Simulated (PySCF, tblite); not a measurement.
# C6H4F2: protonation

Aim: compute the protonation of C6H4F2 (`Fc1ccccc1F`).

Computed with tblite 0.8.0 and PySCF 2.14.0 and routines of our own; the level stands in each step. Atoms count from 0.

## (1) The starting structure

12 atoms, charge 0, multiplicity 1; geometry from: start built from the parent or by distance geometry.

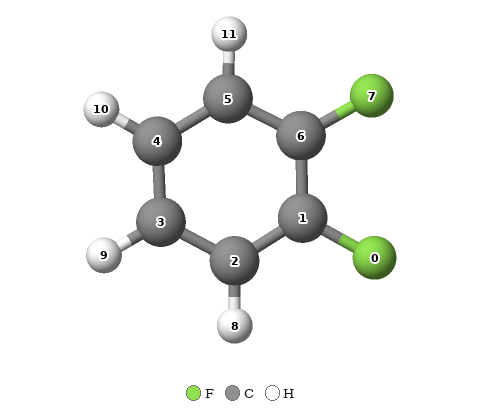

The starting geometry (fluorine green, carbon grey, hydrogen white).

## (2) Geometry optimisation with GFN2-xTB

What the job is given:

```
{"job": {"kind": "relax", "xc": "GFN2-xTB", "basis": "xTB"}, "charge": 0, "multiplicity": 1}
F      1.773800    -2.062400    -0.032800
C      0.871200    -1.014600    -0.036900
C     -0.454600    -1.290100     0.020500
C     -1.389200    -0.247300     0.011300
C     -0.977500     1.050400     0.027100
C      0.386500     1.309300    -0.024600
C      1.323400     0.295800    -0.041700
F      2.671900     0.511900    -0.056200
H     -0.828000    -2.314800     0.029700
H     -2.483200    -0.437600     0.062100
H     -1.674100     1.881000     0.019600
H      0.782200     2.316900    -0.030100
```

Launch:

```bash
$ OMP_NUM_THREADS=1 python redox_run.py task.json out
```

This one command runs all jobs of the session in turn.

What it wrote:

```text
step      E/eV     max force
  0    -661.95756    1.869
  1    -662.05078    0.897
  2    -662.07341    0.459
  3    -662.09212    0.294
  4    -662.09565    0.190
  5    -662.09785    0.093
  6    -662.09901    0.080
  7    -662.09964    0.055
  8    -662.09977    0.021
  9    -662.09981    0.015
 10    -662.09984    0.017
 11    -662.09988    0.018
 12    -662.09991    0.014
 13    -662.09993    0.008
```

Step by step:

| step | energy from step 0 (eV) | largest force (eV/Å) |
| --- | --- | --- |
| 0 | 0.0000 | 1.8685 |
| 1 | -0.0932 | 0.8974 |
| 2 | -0.1159 | 0.4591 |
| 3 | -0.1346 | 0.2944 |
| 4 | -0.1381 | 0.1904 |
| 5 | -0.1403 | 0.0933 |
| 6 | -0.1415 | 0.0800 |
| 7 | -0.1421 | 0.0552 |
| 8 | -0.1422 | 0.0212 |
| 9 | -0.1423 | 0.0151 |
| 10 | -0.1423 | 0.0170 |
| 11 | -0.1423 | 0.0175 |
| 12 | -0.1424 | 0.0142 |
| 13 | -0.1424 | 0.0081 |

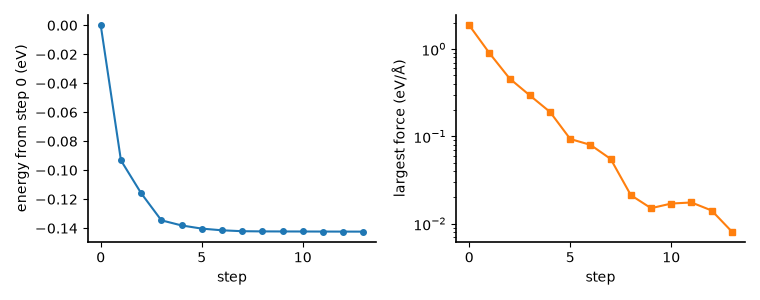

Energy and force, step by step.

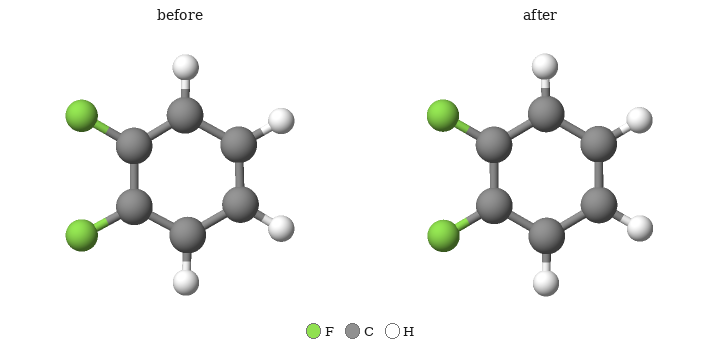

Before and after, at one scale.

Distances of close pairs at the start and the end, largest changes first:

| bond | before (Å) | after (Å) | change (Å) |
| --- | --- | --- | --- |
| F0–C1 | 1.383 | 1.344 | -0.039 |
| C3–H9 | 1.112 | 1.079 | -0.033 |
| C1–C2 | 1.355 | 1.383 | +0.028 |
| C3–C4 | 1.362 | 1.385 | +0.023 |
| C6–F7 | 1.366 | 1.344 | -0.022 |
| C2–C3 | 1.400 | 1.384 | -0.016 |
| C2–H8 | 1.091 | 1.078 | -0.012 |
| C4–H10 | 1.084 | 1.079 | -0.005 |

The next job starts from the end point, and lists it.

## (3) Harmonic vibrations with GFN2-xTB

What the job is given:

```
{"job": {"kind": "ir", "xc": "GFN2-xTB", "basis": "xTB"}, "charge": 0, "multiplicity": 1}
F      1.742482    -2.049333    -0.036649
C      0.864249    -1.032186    -0.020283
C     -0.492076    -1.301931     0.012906
C     -1.394542    -0.252273     0.028144
C     -0.944271     1.057240     0.011190
C      0.412799     1.328908    -0.020020
C      1.316257     0.281566    -0.035714
F      2.634152     0.543764    -0.063614
H     -0.819708    -2.329368     0.026039
H     -2.452448    -0.461466     0.055426
H     -1.650187     1.872965     0.022695
H      0.785689     2.340743    -0.032175
```

What it wrote:

```text
mode    cm-1     km/mol
  1     172.4      0.00
  2     256.4      1.10
  3     273.2      4.26
  4     406.4      0.79
  5     428.9      0.55
  6     515.5     12.37
  7     517.1      0.00
  8     546.3      5.91
  9     653.6      0.00
 10     777.3     50.65
 11     790.9     59.59
 12     816.1     16.51
 13     877.6      0.00
 14     912.0      3.17
 15     926.1      0.00
 16    1074.9      0.25
 17    1098.2     49.99
 18    1172.6      2.74
 19    1185.3     37.90
 20    1232.9      0.63
 21    1268.5    140.13
 22    1317.9      0.68
 23    1436.1      5.36
 24    1486.3    169.74
 25    1589.8     13.89
 26    1594.0      9.83
 27    3097.0      2.69
 28    3104.8     15.71
 29    3114.0     13.57
 30    3116.3      4.38
ZPE 213.883  H(298)-E 232.770  G(298)-E 135.840 kJ/mol  S 325.11 J/(mol K)
```

The strongest bands and the atoms that carry them (share of the mass-weighted mode):

| cm⁻¹ | km/mol | atoms |
| --- | --- | --- |
| 777 | 50.6 | C2 21 %, C5 21 %, F7 19 %, F0 19 % |
| 791 | 59.6 | H9 25 %, H10 25 %, H11 15 %, H8 14 % |
| 816 | 16.5 | C3 25 %, C4 25 %, F0 10 % |
| 1098 | 50.0 | C6 13 %, C1 13 %, C5 12 %, C2 12 % |
| 1185 | 37.9 | C6 16 %, C1 16 %, H8 15 %, H11 15 % |
| 1268 | 140.1 | C1 19 %, C6 19 % |
| 1486 | 169.7 | C1 20 %, C6 20 %, C2 13 %, C5 13 % |
| 3105 | 15.7 | H9 35 %, H10 29 %, H8 17 %, H11 12 % |

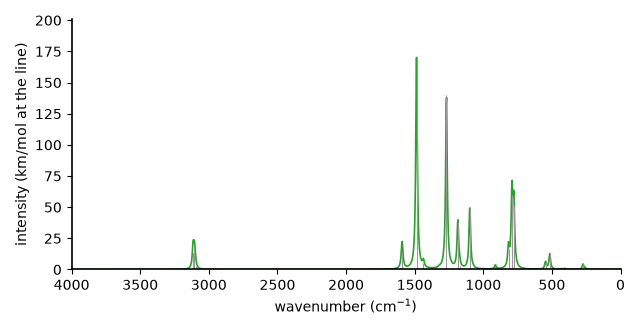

The infrared spectrum from these modes, unscaled. Lines are broadened to a width of 14 cm⁻¹ (Lorentzian).

## (4) Geometry optimisation at PBE0-D3(BJ)/def2-SVP

The job, as its differences from that of step 3:

```diff
@@ -1,2 +1,2 @@
-{"job": {"kind": "ir", "xc": "GFN2-xTB", "basis": "xTB"}, "charge": 0, "multiplicity": 1}
+{"job": {"xc": "PBE0", "basis": "def2-SVP", "d3": "d3bj", "grid": 1, "kind": "geom"}, "charge": 0, "multiplicity": 1}
 F      1.742482    -2.049333    -0.036649
```

What it wrote:

```text
step   0  E = -429.94547749  max force = 0.018087
step   1  E = -429.94685102  max force = 0.004407
step   2  E = -429.94689754  max force = 0.000535
step   3  E = -429.94690015  max force = 0.000907
step   4  E = -429.94690457  max force = 0.000318
optimisation converged
```

Run time: 32 s. Hardware: 1 thread of Arm Neoverse V2, shared host; peak memory 0.52 GiB.

Relaxation path:

| step | energy from step 0 (eV) | largest force component (eV/Å) |
| --- | --- | --- |
| 0 | 0.0000 | 0.9301 |
| 1 | -0.0374 | 0.2266 |
| 2 | -0.0386 | 0.0275 |
| 3 | -0.0387 | 0.0466 |
| 4 | -0.0388 | 0.0164 |

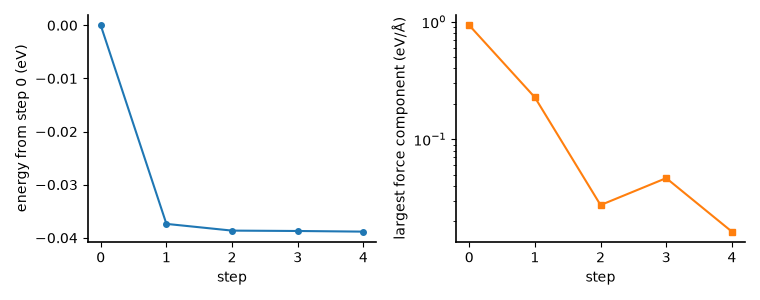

Energy and largest force along the relaxation.

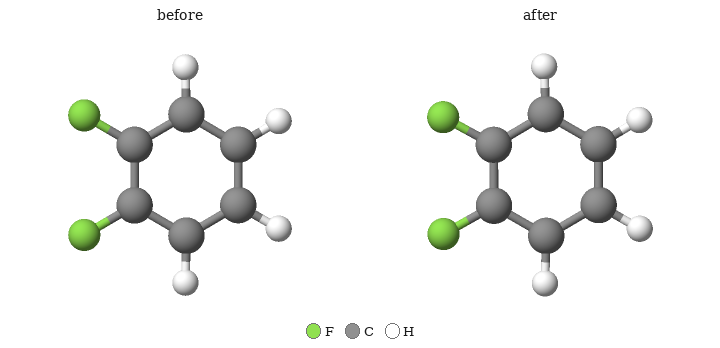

The geometry before (left) and after (right).

Distances of close pairs at the start and the end, largest changes first:

| bond | before (Å) | after (Å) | change (Å) |
| --- | --- | --- | --- |
| F0–C1 | 1.344 | 1.327 | -0.017 |
| C6–F7 | 1.344 | 1.328 | -0.016 |
| C5–H11 | 1.078 | 1.092 | +0.013 |
| C2–H8 | 1.078 | 1.092 | +0.013 |
| C3–H9 | 1.079 | 1.092 | +0.013 |
| C4–H10 | 1.079 | 1.092 | +0.013 |
| C4–C5 | 1.384 | 1.395 | +0.011 |
| C2–C3 | 1.384 | 1.395 | +0.011 |

The end geometry stands in the next job.

| at the end point | value |
| --- | --- |
| point group (found at 0.08 Å tolerance) | C2v |
| rotational constants (GHz, main isotopes) | 3.278, 2.231, 1.327 |
| dipole moment (D) | 2.28 |

## (5) Harmonic vibrations (C₆H₄F₂): PBE0-D3(BJ)/def2-SVP

What the job is given:

```
{"job": {"xc": "PBE0", "basis": "def2-SVP", "d3": "d3bj", "grid": 2, "kind": "hessian"}, "charge": 0, "multiplicity": 1}
F      1.765308    -2.013710    -0.095182
C      0.873299    -1.031972    -0.046986
C     -0.482054    -1.310600     0.053217
C     -1.399702    -0.260803     0.098945
C     -0.955465     1.059050     0.048318
C      0.408288     1.336011    -0.052364
C      1.318043     0.289774    -0.102680
F      2.619749     0.527217    -0.210381
H     -0.797159    -2.355001     0.091013
H     -2.466404    -0.480435     0.173056
H     -1.671125     1.882518     0.084603
H      0.787723     2.358603    -0.094793
```

What it wrote:

```text
coarse grid: 11168 points
cycle   1  E = -429.8129798922  dE =  1.377e+00  |g| = 6.278e-01  |ddm| = 4.270e+00
cycle   2  E = -429.7296364375  dE =  8.334e-02  |g| = 9.067e-01  |ddm| = 1.474e+00
cycle   3  E = -429.8848386102  dE = -1.552e-01  |g| = 9.635e-02  |ddm| = 9.160e-01
cycle   4  E = -429.8870705277  dE = -2.232e-03  |g| = 4.096e-02  |ddm| = 1.615e-01
cycle   5  E = -429.8874891249  dE = -4.186e-04  |g| = 1.265e-02  |ddm| = 5.595e-02
cycle   6  E = -429.8875259981  dE = -3.687e-05  |g| = 2.955e-03  |ddm| = 1.719e-02
cycle   7  E = -429.8875281407  dE = -2.143e-06  |g| = 7.129e-04  |ddm| = 3.681e-03
final grid: 111944 points
cycle   8  E = -429.9468896245  dE = -2.248e-05  |g| = 7.294e-03  |ddm| = 3.289e-02
cycle   9  E = -429.9468796155  dE =  1.001e-05  |g| = 1.048e-02  |ddm| = 1.850e-02
cycle  10  E = -429.9469017552  dE = -2.214e-05  |g| = 8.899e-04  |ddm| = 1.140e-02
cycle  11  E = -429.9469019268  dE = -1.716e-07  |g| = 1.454e-04  |ddm| = 1.262e-03
cycle  12  E = -429.9469019296  dE = -2.858e-09  |g| = 9.494e-05  |ddm| = 2.758e-04
cycle  13  E = -429.9469019321  dE = -2.488e-09  |g| = 1.847e-05  |ddm| = 1.160e-04
cycle  14  E = -429.9469019322  dE = -8.629e-11  |g| = 2.581e-06  |ddm| = 2.160e-05
converged SCF energy = -429.9469019322

mode    cm-1
  1     191.8
  2     286.9
  3     302.7
  4     448.3
  5     470.7
  6     559.3
  7     573.7
  8     583.2
  9     706.6
 10     772.3
 11     796.0
 12     862.5
 13     868.5
 14     960.4
 15    1000.9
 16    1054.4
 17    1121.2
 18    1161.2
 19    1247.5
 20    1299.2
 21    1331.3
 22    1399.6
 23    1506.5
 24    1583.4
 25    1696.1
 26    1703.1
 27    3220.1
 28    3231.2
 29    3238.9
 30    3244.0
ZPE 223.831  H(298)-E 241.817  G(298)-E 146.527 kJ/mol  S 319.60 J/(mol K)
```

It took 5.7 min on 1 thread of Arm Neoverse V2, shared host; peak memory 1.9 GiB.

Zero-point energy 223.83 kJ/mol (xTB gave 213.88).

## (6) Single point (C6H4F2): wB97X-D3(BJ)/def2-TZVP

Geometry: PBE0-D3(BJ)/def2-SVP.

The job, as its differences from that of step 5:

```diff
@@ -1,2 +1,2 @@
-{"job": {"xc": "PBE0", "basis": "def2-SVP", "d3": "d3bj", "grid": 2, "kind": "hessian"}, "charge": 0, "multiplicity": 1}
+{"job": {"kind": "sp", "xc": "wB97X", "basis": "def2-TZVP", "d3": "d3bj", "grid": 2}, "charge": 0, "multiplicity": 1}
 F      1.765308    -2.013710    -0.095182
```

What it wrote:

```text
coarse grid: 11168 points
cycle   1  E = -430.9248754269  dE =  1.828e+00  |g| = 6.936e-01  |ddm| = 5.615e+00
cycle   2  E = -430.9273959483  dE = -2.521e-03  |g| = 7.670e-01  |ddm| = 1.166e+00
cycle   3  E = -431.0160683556  dE = -8.867e-02  |g| = 5.702e-02  |ddm| = 7.347e-01
cycle   4  E = -431.0167436848  dE = -6.753e-04  |g| = 2.095e-02  |ddm| = 7.897e-02
cycle   5  E = -431.0168370795  dE = -9.339e-05  |g| = 8.694e-03  |ddm| = 3.912e-02
cycle   6  E = -431.0168543318  dE = -1.725e-05  |g| = 1.153e-03  |ddm| = 1.084e-02
cycle   7  E = -431.0168551552  dE = -8.234e-07  |g| = 8.008e-04  |ddm| = 2.523e-03
final grid: 111944 points
cycle   8  E = -431.0048141373  dE = -6.910e-05  |g| = 6.068e-03  |ddm| = 5.364e-02
cycle   9  E = -431.0048147317  dE = -5.944e-07  |g| = 5.755e-03  |ddm| = 1.509e-02
cycle  10  E = -431.0048188126  dE = -4.081e-06  |g| = 6.032e-04  |ddm| = 7.043e-03
cycle  11  E = -431.0048188747  dE = -6.208e-08  |g| = 1.956e-04  |ddm| = 7.599e-04
cycle  12  E = -431.0048188859  dE = -1.121e-08  |g| = 3.722e-05  |ddm| = 2.350e-04
cycle  13  E = -431.0048188869  dE = -9.246e-10  |g| = 2.171e-05  |ddm| = 6.650e-05
converged SCF energy = -431.0048188869
```

It took 25 s on 1 thread of Arm Neoverse V2, shared host; peak memory 1.1 GiB.

The fields below are evaluated on a grid from the run's orbitals.

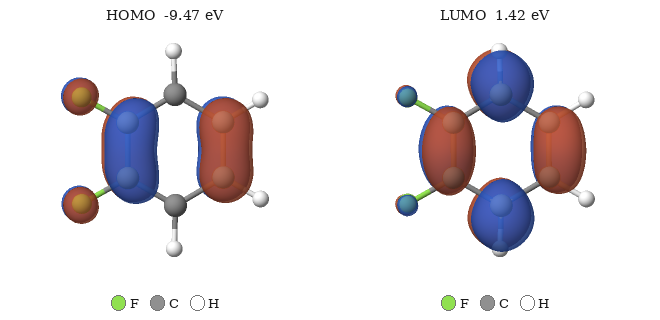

wB97X/def2-TZVP orbitals near the gap, drawn at the value that encloses 70 % of each; the two colours are the two signs.

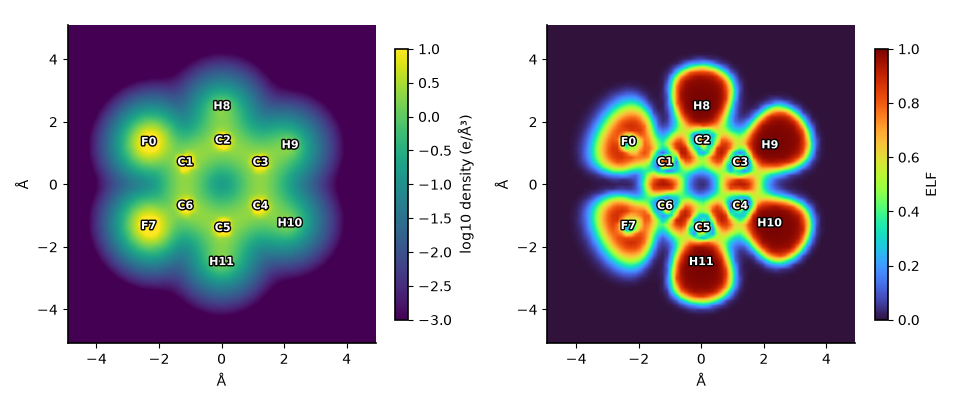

Density (left) and ELF (right) in a plane through or near 12 of the atoms.

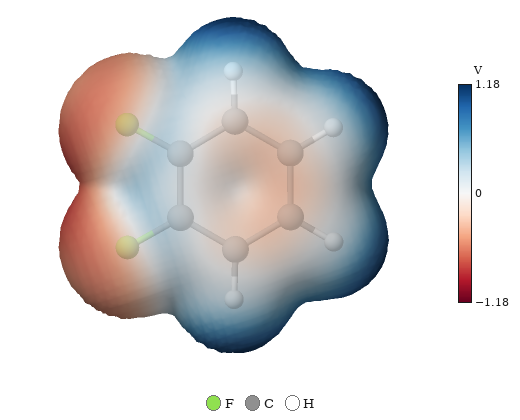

Electrostatic potential on the surface of density 0.002 e/bohr³; red is low, blue high. It runs from -0.75 V near F0 to 1.18 V near H11.

## (7) Geometry optimisation with GFN2-xTB

This step treats C6H5F2+, `FC1=CCC=CC1=[F+]`.

What the job is given:

```
{"job": {"kind": "relax", "xc": "GFN2-xTB", "basis": "xTB"}, "charge": 1, "multiplicity": 1}
F      1.781600    -2.019800    -0.100500
C      0.862600    -1.023300    -0.070000
C     -0.464600    -1.318200     0.056400
C     -1.402200    -0.246200     0.078300
C     -0.958700     1.055200     0.059700
C      0.397300     1.334300    -0.061100
C      1.318500     0.295600    -0.113700
F      2.631200     0.536200    -0.205400
H     -0.788200    -2.361800     0.089800
H     -2.475800    -0.483100     0.178400
H     -1.678000     1.878600     0.077700
H      0.779300     2.351900    -0.094900
H     -1.305900    -0.203800    -0.937800
```

What it wrote:

```text
step      E/eV     max force
  0    -661.46983    4.322
  1    -661.82107    2.150
  2    -661.92129    1.359
  3    -662.05648    1.035
  4    -662.13019    1.201
  5    -662.18601    0.982
  6    -662.23954    0.647
  7    -662.27136    0.622
  8    -662.30845    0.566
  9    -662.33897    0.485
 10    -662.36017    0.298
 11    -662.38519    0.451
 12    -662.41207    0.515
 13    -662.42767    0.368
 14    -662.43525    0.301
 15    -662.44062    0.230
 16    -662.44566    0.212
 17    -662.45368    0.281
 18    -662.46250    0.296
 19    -662.46913    0.269
 20    -662.47429    0.215
 21    -662.47995    0.229
 22    -662.48559    0.189
 23    -662.49186    0.154
 24    -662.49624    0.150
 25    -662.49984    0.141
 26    -662.50275    0.120
 27    -662.50536    0.118
 28    -662.50726    0.127
 29    -662.50869    0.113
 30    -662.50994    0.117
 31    -662.51155    0.103
 32    -662.51297    0.127
 33    -662.51403    0.110
 34    -662.51487    0.082
 35    -662.51566    0.080
 36    -662.51623    0.055
 37    -662.51652    0.050
 38    -662.51668    0.054
 39    -662.51681    0.042
 40    -662.51691    0.021
 41    -662.51696    0.014
 42    -662.51699    0.012
 43    -662.51701    0.012
 44    -662.51704    0.013
 45    -662.51707    0.015
 46    -662.51709    0.014
 47    -662.51710    0.011
 48    -662.51712    0.012
 49    -662.51713    0.011
 50    -662.51715    0.011
 51    -662.51716    0.009
```

Relaxation path: (not every step is listed)

| step | energy from step 0 (eV) | largest force (eV/Å) |
| --- | --- | --- |
| 0 | 0.0000 | 4.3217 |
| 1 | -0.3512 | 2.1502 |
| 2 | -0.4515 | 1.3590 |
| 3 | -0.5866 | 1.0349 |
| 4 | -0.6604 | 1.2009 |
| 5 | -0.7162 | 0.9819 |
| 6 | -0.7697 | 0.6472 |
| 7 | -0.8015 | 0.6217 |
| 8 | -0.8386 | 0.5664 |
| 11 | -0.9154 | 0.4514 |
| 14 | -0.9654 | 0.3014 |
| 17 | -0.9838 | 0.2805 |
| 20 | -1.0045 | 0.2146 |
| 23 | -1.0220 | 0.1537 |
| 26 | -1.0329 | 0.1200 |
| 29 | -1.0389 | 0.1128 |
| 32 | -1.0431 | 0.1267 |
| 35 | -1.0458 | 0.0804 |
| 38 | -1.0468 | 0.0538 |
| 41 | -1.0471 | 0.0139 |
| 44 | -1.0472 | 0.0131 |
| 46 | -1.0473 | 0.0141 |
| 47 | -1.0473 | 0.0110 |
| 48 | -1.0473 | 0.0116 |
| 49 | -1.0473 | 0.0112 |
| 50 | -1.0473 | 0.0107 |
| 51 | -1.0473 | 0.0088 |

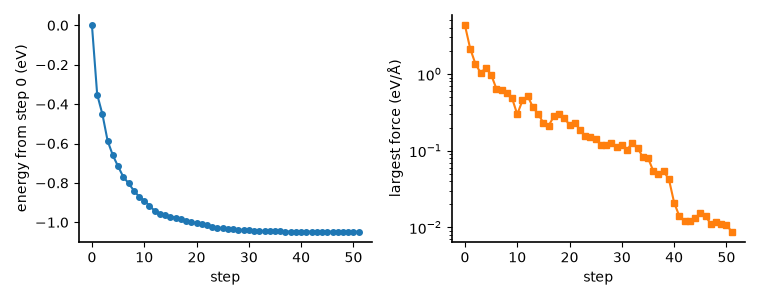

Energy and largest force along the relaxation.

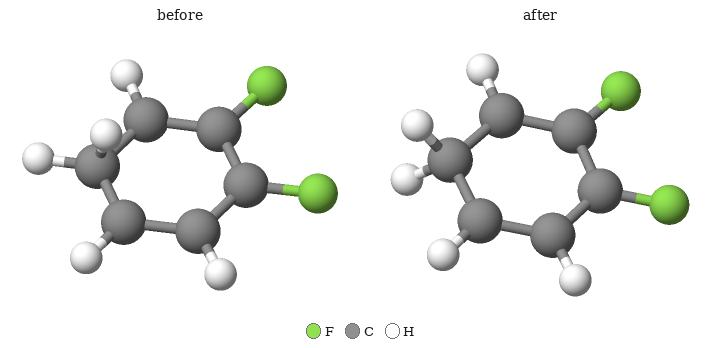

Before and after, at one scale.

Distances of close pairs at the start and the end, largest changes first:

| bond | before (Å) | after (Å) | change (Å) |
| --- | --- | --- | --- |
| C3–H12 | 1.022 | 1.106 | +0.084 |
| C3–C4 | 1.375 | 1.458 | +0.082 |
| F0–C1 | 1.356 | 1.317 | -0.039 |
| C6–F7 | 1.338 | 1.299 | -0.039 |
| C2–C3 | 1.424 | 1.458 | +0.033 |
| C4–C5 | 1.390 | 1.365 | -0.024 |
| C1–C6 | 1.396 | 1.420 | +0.024 |
| C5–C6 | 1.389 | 1.403 | +0.014 |

The next job starts from the end point, and lists it.

## (8) Harmonic vibrations with GFN2-xTB

What the job is given:

```
{"job": {"kind": "ir", "xc": "GFN2-xTB", "basis": "xTB"}, "charge": 1, "multiplicity": 1}
F      1.814507    -2.010736    -0.010859
C      0.917436    -1.047088    -0.044179
C     -0.417715    -1.331700    -0.112566
C     -1.407802    -0.262484    -0.146294
C     -0.896706     1.101817    -0.104206
C      0.441411     1.364869    -0.037545
C      1.357306     0.302450    -0.006073
F      2.630002     0.554061     0.059221
H     -0.740103    -2.364296    -0.143235
H     -2.149773    -0.412070     0.659281
H     -1.609150     1.915127    -0.126176
H      0.826597     2.374874    -0.007210
H     -2.069044    -0.389343    -1.023277
```

What it wrote:

```text
mode    cm-1     km/mol
  1     135.0      3.63
  2     237.2      3.54
  3     260.0      1.92
  4     319.4     43.68
  5     401.0      0.92
  6     404.8      0.48
  7     516.1     10.96
  8     531.2      5.59
  9     610.9     32.16
 10     733.7     47.97
 11     776.7     23.02
 12     807.9     15.85
 13     808.0      1.16
 14     870.6     36.08
 15     929.4      4.55
 16     979.2     45.25
 17     981.6      0.07
 18    1046.7     51.04
 19    1129.3     15.43
 20    1195.2    170.01
 21    1197.6    104.48
 22    1223.0    191.49
 23    1268.0     17.97
 24    1324.2     19.01
 25    1416.9    153.41
 26    1447.7    138.42
 27    1513.4    276.49
 28    1570.5     87.53
 29    2798.4     66.33
 30    2868.9     83.82
 31    3076.8     30.39
 32    3079.0     19.20
 33    3092.0     30.16
ZPE 236.564  H(298)-E 256.712  G(298)-E 155.614 kJ/mol  S 339.08 J/(mol K)
```

Which atoms move in the most intense modes:

| cm⁻¹ | km/mol | atoms |
| --- | --- | --- |
| 1195 | 170.0 | H11 27 %, C1 17 %, C6 11 % |
| 1198 | 104.5 | H8 35 %, C1 12 % |
| 1223 | 191.5 | H12 30 %, H9 30 %, C1 13 % |
| 1417 | 153.4 | C6 35 %, C1 35 %, C4 10 % |
| 1448 | 138.4 | C6 44 %, C5 24 %, C4 10 % |
| 1513 | 276.5 | C1 23 %, C4 21 %, C5 17 %, C2 17 % |
| 1570 | 87.5 | C1 26 %, C2 26 %, C5 21 %, C4 18 % |
| 2869 | 83.8 | H9 49 %, H12 46 % |

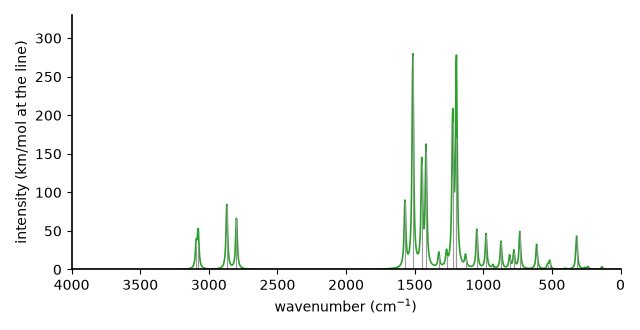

The infrared spectrum from these modes, unscaled. Lines are broadened to a width of 14 cm⁻¹ (Lorentzian).

[end of part 1 of 4]
